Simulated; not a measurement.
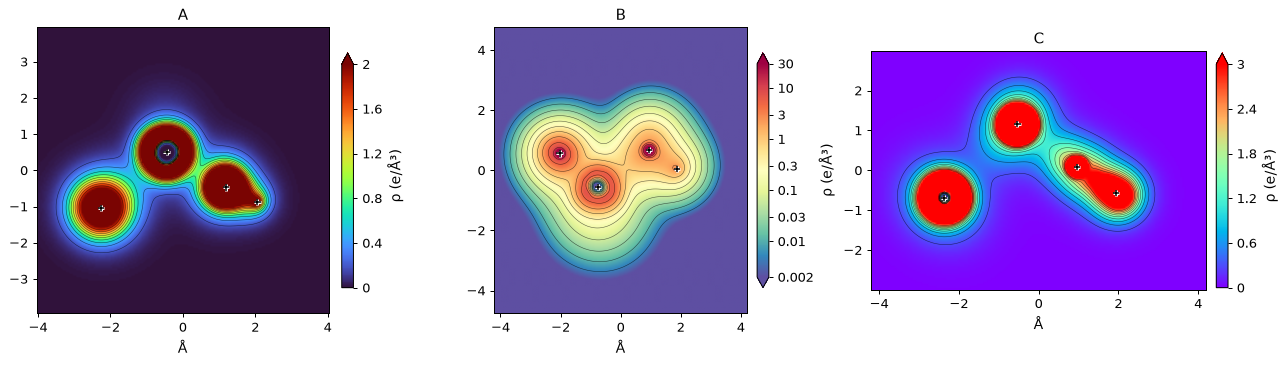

The electron density of 3 systems, each on a plane through atoms (crosses mark nuclei in the plane).

Method: isolated molecule in a Gaussian basis; Kohn-Sham density functional theory, functional PBE0.

System 1: ClH$_{3}$HfO$_{3}$ (SMILES [OH][Hf]([OH])([OH])[Cl]), the plane of atoms Cl1, Hf2 and O4. Geometry: PBE0-D4/def2-SVP; core potentials replace the inner electrons of Hf.

```
atom    x (Å)   y (Å)    z (Å)
  Cl   0.3570  4.1789   0.5747
  Hf   0.5312  1.8124   0.3363
   O  -1.0924  1.0025   0.9514
   O   0.8127  1.3908  -1.5112
   O   2.0099  1.1875   1.3817
   H  -1.8655  0.5223   1.2377
   H   0.9545  1.0970  -2.4078
   H   2.7270  0.7966   1.8750
```

System 2: CH$_{4}$O$_{2}$SW, the plane of atoms C1, W5 and O2. Geometry: PBE0-D4/def2-SVP; core potentials replace the inner electrons of W.

| atom | x (Å) | y (Å) | z (Å) |
| --- | --- | --- | --- |
| C | -0.1730 | -0.5060 | -1.3824 |
| O | 1.9459 | -0.8715 | 0.6976 |
| O | -0.7220 | -0.1006 | 1.7791 |
| S | 1.2126 | 2.1509 | 0.1456 |
| W | 0.5937 | 0.1289 | 0.4641 |
| H | -1.0364 | 0.1133 | -1.6743 |
| H | 0.5917 | -0.4454 | -2.1719 |
| H | -0.4893 | -1.5586 | -1.2788 |
| H | -1.2014 | 0.5391 | 2.3176 |

System 3: CNSeSn (SMILES N#C[Se]#[Sn]) (doublet), the molecular plane. Geometry: r2SCAN-D4/def2-SVP; core potentials replace the inner electrons of Sn.

| atom | x (Å) | y (Å) | z (Å) |
| --- | --- | --- | --- |
| C | 1.0598 | 0.5638 | -0.4862 |
| N | 0.5744 | -0.5001 | -0.5091 |
| Se | 1.8345 | 2.2272 | -0.4009 |
| Sn | 1.4124 | 3.0143 | -2.8396 |

Question: Which map belongs to which system?

Answer: Panel A is system 1, ClH$_{3}$HfO$_{3}$: the plane holds Cl, Hf, O and H. Hf–O (1.92 Å): ρ is about 0.88 e/Å³ halfway. Panel B is system 2, CH$_{4}$O$_{2}$SW: the plane holds C, O, W and H. W–O (1.70 Å): the density is about 1.9 e/Å³ at the midpoint. Panel C is system 3, CNSeSn: the plane holds C, N, Se and Sn. C–N (1.17 Å): ρ is about 3.5 e/Å³ halfway.

Timing: 3 timed runs behind this (inputs of 4 to 9 atoms) took 5.1 to 68 s of wall time each, on 1 to 2 threads of Intel Xeon 6975P-C (Granite Rapids) or Intel Xeon at 2.5 GHz (Skylake/Cascade Lake). Launch command of the longest: `dft run input.yaml --threads 1 --pin off --max-ram 2610MiB --events-out events.jsonl --progress --plain --runs-dir runs`. The hosts were shared, and the program was a development build.
